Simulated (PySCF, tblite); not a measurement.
# H15N4O+, an ion with solvent molecules as drawn: NMR shifts, interaction energy and core binding energies, part 2 of 3

tblite 0.8.0 and PySCF 2.14.0. Atoms count from 0, parts from 1. The steps go on from the part before.

## (5) Interaction energy: wB97M-D3(BJ)/def2-SVPD

Job settings and geometry (Å):

```
{"job": {"kind": "inter", "xc": "wB97M-D3(BJ)", "basis": "def2-SVPD", "pairs": false}, "charge": 1, "multiplicity": 1, "parts": [{"atoms": "0-3", "charge": 1, "multiplicity": 1}, {"atoms": "4-7", "charge": 0, "multiplicity": 1}, {"atoms": "8-11", "charge": 0, "multiplicity": 1}, {"atoms": "12-15", "charge": 0, "multiplicity": 1}, {"atoms": "16-19", "charge": 0, "multiplicity": 1}]}
O     -0.911069    -0.534972     0.163260
H     -1.312822    -1.448886     0.068249
H     -1.545930     0.001712     0.644184
H      0.536581     0.036408    -0.391545
N      1.460604     0.405828    -0.738512
H      2.106337     0.584666     0.081394
H      1.884312    -0.290384    -1.349596
H      1.304409     1.296354    -1.289268
N     -2.003488    -3.015373    -0.092908
H     -1.415616    -3.657594    -0.620011
H     -2.167367    -3.451956     0.812040
H     -2.902340    -2.990782    -0.570214
N      3.159599     0.882215     1.509658
H      3.346262     1.869925     1.672858
H      2.726430     0.530457     2.361838
H      4.069778     0.429335     1.446787
N      0.979020     2.805238    -2.214432
H      1.734255     3.071279    -2.843843
H      0.146797     2.710338    -2.794096
H      0.814379     3.610093    -1.612641
```

Level: wB97M-D3(BJ)/def2-SVPD interaction energy, counterpoise and uncorrected, gas phase.

The log of the run:

```text
part 1, own basis, geometry of the cluster
coarse grid: 12600 points
cycle   1  E = -76.5078477478  dE =  1.527e-01  |g| = 3.316e-01  |ddm| = 1.460e+00
cycle   2  E = -76.5155800322  dE = -7.732e-03  |g| = 3.445e-01  |ddm| = 4.031e-01
cycle   3  E = -76.5364977866  dE = -2.092e-02  |g| = 2.981e-02  |ddm| = 1.830e-01
cycle   4  E = -76.5368461092  dE = -3.483e-04  |g| = 5.550e-03  |ddm| = 3.765e-02
cycle   5  E = -76.5368562858  dE = -1.018e-05  |g| = 1.096e-03  |ddm| = 5.299e-03
cycle   6  E = -76.5368568277  dE = -5.419e-07  |g| = 1.184e-04  |ddm| = 1.297e-03
final grid: 27328 points
cycle   7  E = -76.5368415374  dE = -1.585e-08  |g| = 6.369e-05  |ddm| = 2.638e-04
cycle   8  E = -76.5368415391  dE = -1.721e-09  |g| = 4.984e-05  |ddm| = 7.685e-05
cycle   9  E = -76.5368415397  dE = -5.864e-10  |g| = 1.711e-05  |ddm| = 3.602e-05
converged SCF energy = -76.5368415397

part 2, own basis, geometry of the cluster
coarse grid: 12536 points
cycle   1  E = -56.5066051367  dE = -2.003e-01  |g| = 2.673e-01  |ddm| = 1.775e+00
cycle   2  E = -56.5139911657  dE = -7.386e-03  |g| = 2.331e-01  |ddm| = 7.559e-01
cycle   3  E = -56.5251604188  dE = -1.117e-02  |g| = 2.104e-02  |ddm| = 2.294e-01
cycle   4  E = -56.5252766192  dE = -1.162e-04  |g| = 4.724e-03  |ddm| = 3.513e-02
cycle   5  E = -56.5252872745  dE = -1.066e-05  |g| = 6.708e-04  |ddm| = 1.989e-02
cycle   6  E = -56.5252876407  dE = -3.662e-07  |g| = 9.613e-05  |ddm| = 5.613e-03
final grid: 27112 points
cycle   7  E = -56.5252719149  dE = -1.101e-08  |g| = 3.937e-05  |ddm| = 7.939e-04
cycle   8  E = -56.5252719166  dE = -1.673e-09  |g| = 2.034e-05  |ddm| = 3.109e-04
cycle   9  E = -56.5252719169  dE = -3.017e-10  |g| = 1.375e-05  |ddm| = 1.489e-04
converged SCF energy = -56.5252719169

part 3, own basis, geometry of the cluster
coarse grid: 12536 points
cycle   1  E = -56.5081909347  dE = -1.382e-01  |g| = 2.818e-01  |ddm| = 1.832e+00
cycle   2  E = -56.5166727196  dE = -8.482e-03  |g| = 2.418e-01  |ddm| = 7.843e-01
cycle   3  E = -56.5285613914  dE = -1.189e-02  |g| = 2.092e-02  |ddm| = 2.409e-01
cycle   4  E = -56.5286738041  dE = -1.124e-04  |g| = 4.775e-03  |ddm| = 3.546e-02
cycle   5  E = -56.5286842960  dE = -1.049e-05  |g| = 6.137e-04  |ddm| = 1.980e-02
cycle   6  E = -56.5286846020  dE = -3.060e-07  |g| = 9.201e-05  |ddm| = 5.264e-03
final grid: 27112 points
cycle   7  E = -56.5286799981  dE = -9.427e-09  |g| = 3.626e-05  |ddm| = 8.883e-04
cycle   8  E = -56.5286799994  dE = -1.304e-09  |g| = 1.926e-05  |ddm| = 3.594e-04
cycle   9  E = -56.5286799996  dE = -2.270e-10  |g| = 1.207e-05  |ddm| = 1.006e-04
converged SCF energy = -56.5286799996

part 4, own basis, geometry of the cluster
coarse grid: 12536 points
cycle   1  E = -56.5081286720  dE = -1.388e-01  |g| = 2.818e-01  |ddm| = 1.829e+00
cycle   2  E = -56.5166491395  dE = -8.520e-03  |g| = 2.417e-01  |ddm| = 7.846e-01
cycle   3  E = -56.5285323698  dE = -1.188e-02  |g| = 2.107e-02  |ddm| = 2.413e-01
cycle   4  E = -56.5286456623  dE = -1.133e-04  |g| = 4.781e-03  |ddm| = 3.520e-02
cycle   5  E = -56.5286561318  dE = -1.047e-05  |g| = 6.070e-04  |ddm| = 1.959e-02
cycle   6  E = -56.5286564329  dE = -3.011e-07  |g| = 9.209e-05  |ddm| = 5.184e-03
final grid: 27112 points
cycle   7  E = -56.5286510263  dE = -9.954e-09  |g| = 3.535e-05  |ddm| = 1.160e-03
cycle   8  E = -56.5286510277  dE = -1.417e-09  |g| = 1.594e-05  |ddm| = 4.185e-04
cycle   9  E = -56.5286510280  dE = -2.595e-10  |g| = 1.142e-05  |ddm| = 1.641e-04
converged SCF energy = -56.5286510280

part 5, own basis, geometry of the cluster
coarse grid: 12536 points
cycle   1  E = -56.5081235334  dE = -1.388e-01  |g| = 2.818e-01  |ddm| = 1.829e+00
cycle   2  E = -56.5166416472  dE = -8.518e-03  |g| = 2.417e-01  |ddm| = 7.845e-01
cycle   3  E = -56.5285269058  dE = -1.189e-02  |g| = 2.107e-02  |ddm| = 2.411e-01
cycle   4  E = -56.5286401537  dE = -1.132e-04  |g| = 4.781e-03  |ddm| = 3.527e-02
cycle   5  E = -56.5286506243  dE = -1.047e-05  |g| = 6.073e-04  |ddm| = 1.963e-02
cycle   6  E = -56.5286509256  dE = -3.012e-07  |g| = 9.207e-05  |ddm| = 5.190e-03
final grid: 27112 points
cycle   7  E = -56.5286525730  dE = -9.887e-09  |g| = 4.337e-05  |ddm| = 1.275e-03
cycle   8  E = -56.5286525744  dE = -1.430e-09  |g| = 2.869e-05  |ddm| = 4.907e-04
cycle   9  E = -56.5286525747  dE = -3.124e-10  |g| = 1.181e-05  |ddm| = 9.014e-05
converged SCF energy = -56.5286525747

part 1, own basis, relaxed alone
coarse grid: 12600 points
cycle   1  E = -76.6394426243  dE =  3.477e-01  |g| = 2.637e-01  |ddm| = 1.568e+00
cycle   2  E = -76.6572494419  dE = -1.781e-02  |g| = 8.012e-02  |ddm| = 2.999e-01
cycle   3  E = -76.6581442550  dE = -8.948e-04  |g| = 4.167e-02  |ddm| = 6.206e-02
cycle   4  E = -76.6584326690  dE = -2.884e-04  |g| = 8.605e-03  |ddm| = 2.801e-02
cycle   5  E = -76.6584460275  dE = -1.336e-05  |g| = 6.105e-04  |ddm| = 4.604e-03
cycle   6  E = -76.6584461443  dE = -1.168e-07  |g| = 4.450e-05  |ddm| = 8.957e-04
final grid: 27328 points
cycle   7  E = -76.6584334202  dE = -1.935e-09  |g| = 4.394e-05  |ddm| = 2.627e-04
cycle   8  E = -76.6584334203  dE = -1.215e-10  |g| = 4.144e-05  |ddm| = 5.423e-05
cycle   9  E = -76.6584334206  dE = -2.817e-10  |g| = 1.975e-06  |ddm| = 2.161e-05
converged SCF energy = -76.6584334206

part 2, own basis, relaxed alone
coarse grid: 12536 points
cycle   1  E = -56.5082404830  dE = -1.347e-01  |g| = 2.821e-01  |ddm| = 1.839e+00
cycle   2  E = -56.5166657999  dE = -8.425e-03  |g| = 2.424e-01  |ddm| = 7.836e-01
cycle   3  E = -56.5285974466  dE = -1.193e-02  |g| = 2.053e-02  |ddm| = 2.405e-01
cycle   4  E = -56.5287077048  dE = -1.103e-04  |g| = 4.766e-03  |ddm| = 3.581e-02
cycle   5  E = -56.5287182444  dE = -1.054e-05  |g| = 6.282e-04  |ddm| = 2.005e-02
cycle   6  E = -56.5287185604  dE = -3.159e-07  |g| = 9.163e-05  |ddm| = 5.380e-03
final grid: 27112 points
cycle   7  E = -56.5287110545  dE = -9.905e-09  |g| = 3.742e-05  |ddm| = 6.691e-04
cycle   8  E = -56.5287110558  dE = -1.363e-09  |g| = 2.005e-05  |ddm| = 3.166e-04
cycle   9  E = -56.5287110561  dE = -2.346e-10  |g| = 1.234e-05  |ddm| = 9.530e-05
converged SCF energy = -56.5287110561

part 3, own basis, relaxed alone: E = -56.5287110561 (as before)

part 4, own basis, relaxed alone: E = -56.5287110561 (as before)

part 5, own basis, relaxed alone: E = -56.5287110561 (as before)

cluster
final grid: 135760 points
cycle   1  E = -302.9367100474  dE = -2.801e-01  |g| = 2.296e-01  |ddm| = 3.832e+00
cycle   2  E = -302.9523977025  dE = -1.569e-02  |g| = 1.116e-01  |ddm| = 8.662e-01
cycle   3  E = -302.9551077693  dE = -2.710e-03  |g| = 4.188e-02  |ddm| = 1.788e-01
cycle   4  E = -302.9555815144  dE = -4.737e-04  |g| = 1.241e-02  |ddm| = 8.723e-02
cycle   5  E = -302.9556331741  dE = -5.166e-05  |g| = 3.750e-03  |ddm| = 3.072e-02
cycle   6  E = -302.9556360534  dE = -2.879e-06  |g| = 8.240e-04  |ddm| = 4.936e-03
cycle   7  E = -302.9556363169  dE = -2.635e-07  |g| = 2.473e-04  |ddm| = 3.577e-03
cycle   8  E = -302.9556363346  dE = -1.764e-08  |g| = 9.133e-05  |ddm| = 9.712e-04
cycle   9  E = -302.9556363373  dE = -2.693e-09  |g| = 1.770e-05  |ddm| = 3.999e-04
cycle  10  E = -302.9556363375  dE = -2.375e-10  |g| = 4.586e-06  |ddm| = 1.945e-04
converged SCF energy = -302.9556363375

part 1 in the basis of the cluster
final grid: 135760 points
cycle   1  E = -76.5378191995  dE = -9.895e-04  |g| = 5.295e-03  |ddm| = 9.597e-01
cycle   2  E = -76.5378291351  dE = -9.936e-06  |g| = 6.395e-04  |ddm| = 9.998e-02
cycle   3  E = -76.5378293114  dE = -1.763e-07  |g| = 6.723e-05  |ddm| = 1.181e-02
cycle   4  E = -76.5378293120  dE = -5.425e-10  |g| = 6.616e-05  |ddm| = 2.438e-04
cycle   5  E = -76.5378293128  dE = -7.801e-10  |g| = 3.508e-06  |ddm| = 6.286e-05
converged SCF energy = -76.5378293128

part 2 in the basis of the cluster
final grid: 135760 points
cycle   1  E = -56.5275451479  dE = -2.277e-03  |g| = 1.040e-02  |ddm| = 1.658e+00
cycle   2  E = -56.5276128735  dE = -6.773e-05  |g| = 2.202e-03  |ddm| = 3.313e-01
cycle   3  E = -56.5276168468  dE = -3.973e-06  |g| = 1.406e-03  |ddm| = 8.627e-02
cycle   4  E = -56.5276173062  dE = -4.594e-07  |g| = 1.952e-04  |ddm| = 7.678e-03
cycle   5  E = -56.5276173436  dE = -3.745e-08  |g| = 2.970e-05  |ddm| = 5.148e-03
cycle   6  E = -56.5276173446  dE = -1.006e-09  |g| = 6.063e-06  |ddm| = 3.074e-04
cycle   7  E = -56.5276173447  dE = -5.008e-11  |g| = 1.628e-06  |ddm| = 3.446e-05
converged SCF energy = -56.5276173447

part 3 in the basis of the cluster
final grid: 135760 points
cycle   1  E = -56.5299496882  dE = -1.271e-03  |g| = 8.381e-03  |ddm| = 1.727e+00
cycle   2  E = -56.5300000305  dE = -5.034e-05  |g| = 2.200e-03  |ddm| = 4.086e-01
cycle   3  E = -56.5300031521  dE = -3.122e-06  |g| = 1.749e-03  |ddm| = 1.060e-01
cycle   4  E = -56.5300038483  dE = -6.962e-07  |g| = 1.340e-04  |ddm| = 1.387e-02
cycle   5  E = -56.5300038700  dE = -2.165e-08  |g| = 2.079e-05  |ddm| = 3.840e-03
cycle   6  E = -56.5300038705  dE = -4.974e-10  |g| = 4.098e-06  |ddm| = 8.029e-05
converged SCF energy = -56.5300038705

part 4 in the basis of the cluster
final grid: 135760 points
cycle   1  E = -56.5298756366  dE = -1.225e-03  |g| = 8.128e-03  |ddm| = 1.773e+00
cycle   2  E = -56.5299226384  dE = -4.700e-05  |g| = 2.087e-03  |ddm| = 4.089e-01
cycle   3  E = -56.5299255432  dE = -2.905e-06  |g| = 1.626e-03  |ddm| = 1.071e-01
cycle   4  E = -56.5299261456  dE = -6.024e-07  |g| = 1.316e-04  |ddm| = 1.318e-02
cycle   5  E = -56.5299261662  dE = -2.066e-08  |g| = 2.003e-05  |ddm| = 4.567e-03
cycle   6  E = -56.5299261667  dE = -4.668e-10  |g| = 4.839e-06  |ddm| = 1.191e-04
converged SCF energy = -56.5299261667

part 5 in the basis of the cluster
final grid: 135760 points
cycle   1  E = -56.5298656848  dE = -1.214e-03  |g| = 8.098e-03  |ddm| = 1.767e+00
cycle   2  E = -56.5299125259  dE = -4.684e-05  |g| = 2.098e-03  |ddm| = 4.076e-01
cycle   3  E = -56.5299154500  dE = -2.924e-06  |g| = 1.644e-03  |ddm| = 1.072e-01
cycle   4  E = -56.5299160671  dE = -6.170e-07  |g| = 1.316e-04  |ddm| = 1.360e-02
cycle   5  E = -56.5299160878  dE = -2.076e-08  |g| = 1.998e-05  |ddm| = 4.525e-03
cycle   6  E = -56.5299160883  dE = -4.623e-10  |g| = 4.184e-06  |ddm| = 9.075e-05
converged SCF energy = -56.5299160883

Interaction energy (kcal/mol)
  counterpoise     -192.904
  uncorrected      -197.431
  dispersion part    -4.436
  deformation        78.454
  binding          -114.450

Decomposition of the uncorrected value (kcal/mol)
  electrostatic    -124.758
  Pauli             119.406
  orbital          -187.643
  dispersion         -4.436

Charge of each part in the cluster: 0.691 0.106 0.032 0.086 0.085
```

Run time: 2.4 min. Hardware: 1 thread of Intel Xeon Platinum 8375C at 2.90GHz, shared host; peak memory 0.63 GiB.

Contacts at this geometry (a selection, picked against the atoms' radii; other short pairs can be missing):

```tsv
atoms	distance (Å)	kind (by distance and angle)	angle (°)
H3···N4	1.05	bonding distance	–
H1···N8	1.72	hydrogen bond	180
H5···N12	1.80	hydrogen bond	178
H7···N16	1.80	hydrogen bond	178
```

The decomposition goes in steps from the parts' own densities: electrostatics between them unchanged, then the rise on making their orbitals orthogonal (called Pauli here; it holds the exchange-correlation between the parts too, so it can be small or negative at long range), then orbital relaxation, then the dispersion term. Charges of the parts share the cluster's density out in proportion to the parts' own densities.

The SCF energies in the log hold no dispersion term; the tabulated energies do.

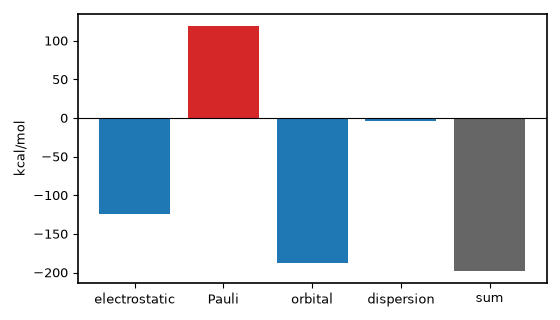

The terms of the uncorrected interaction energy.

The parts:

```tsv
part	SMILES	deformation (kcal/mol)	HOMO alone (eV)	charge in the cluster (e)
1	[OH3+]	76.20	-23.37	0.691
2	N	2.16	-10.26	0.106
3	N	0.02	-10.26	0.032
4	N	0.04	-10.26	0.086
5	N	0.04	-10.26	0.085
```

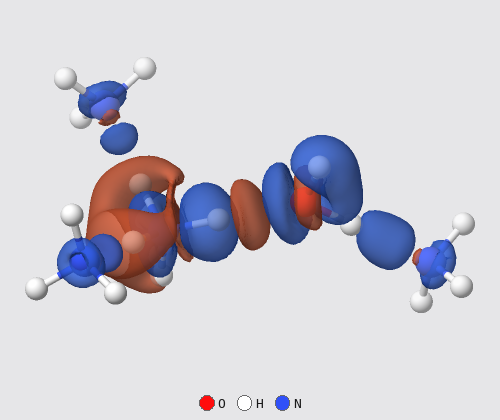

Density of the cluster less that of its parts, at ±0.03 e/Å³ (gain blue, loss red).

At this geometry H3 has moved to N4 of another part (1.05 Å), so this energy is mostly that of cutting a chemical bond between strained fragments, not an intermolecular interaction.

(Continued in part 3 of 3.)
